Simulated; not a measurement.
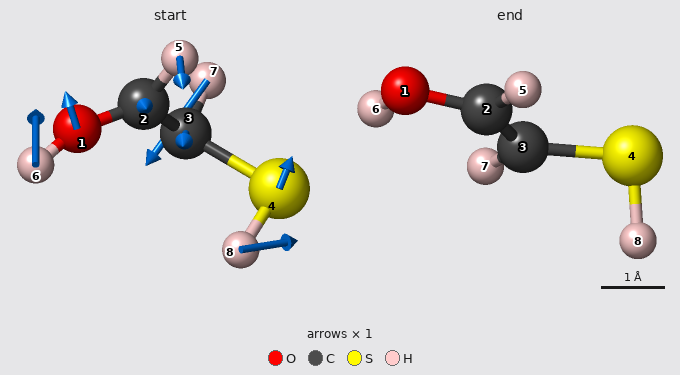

The structure of C$_{2}$H$_{4}$OS before (left) and after (right) a relaxation, at one scale. The blue arrows give the displacements, at their true length.

The picture is a ball-and-stick view, seen from a free direction.



Method: RKS PBE-D4/def2-SVP. Settings: force threshold 0.03 eV/Å; at most 250 steps.

**Describe what moved and what it gained.**

After 17 geometry steps the energy has fallen by 443.5 kJ/mol. The largest force component goes from 8.2 to 0.0067 eV/Å. The largest move after the best rigid fit is that of H7, 1.72 Å. By element the largest moves are H 1.72 Å, O 0.65 Å, C 0.57 Å, S 0.57 Å. Among the contacts that change: O1–C2 1.200 → 1.353 Å, C2–C3 1.501 → 1.355 Å, C3–S4 1.812 → 1.772 Å, S4–H8 1.343 → 1.368 Å. Bond angles that change, for instance: C2–O1–H6 160.0° → 108.6°, S4–C3–H7 105.0° → 118.3°, C2–C3–S4 108.4° → 120.8°.

Timing: the run behind this (8 atoms in its input) took 21 s (wall time) on 2 threads of Arm Neoverse V2. Launch command: `dft run in.yaml --threads 2 --pin off --events-out ev --progress --plain --max-ram 4352MiB`. The host was shared with other jobs. The program was a development build.
